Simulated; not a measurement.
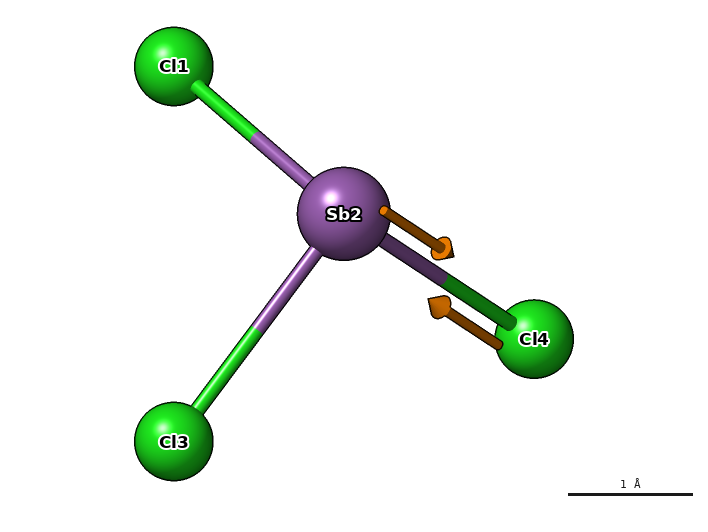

Arrows show the forces on the atoms, 0.5 Å of arrow for 1 eV/Å; forces under a tenth of the largest aren't drawn. Level of theory: PBE0-D4/def2-TZVP.

Question: Which bond do the forces act along most?

Answer: Sb2–Cl4, now 2.565 Å: the forces pull its atoms together, so a first step downhill shortens it.

List the force components in the frame of the picture (x right, y up, z towards the viewer), in eV/Å.

```tsv
atom	Fx	Fy	Fz
Cl1	0.00	0.00	0.00
Sb2	1.16	−0.77	−1.35
Cl3	0.00	0.00	0.00
Cl4	−1.16	0.77	1.34
```

Time and hardware: the run behind this (4 atoms in its input) needed 8.5 s of wall time on 4 threads (processor not recorded). The program was a development build.
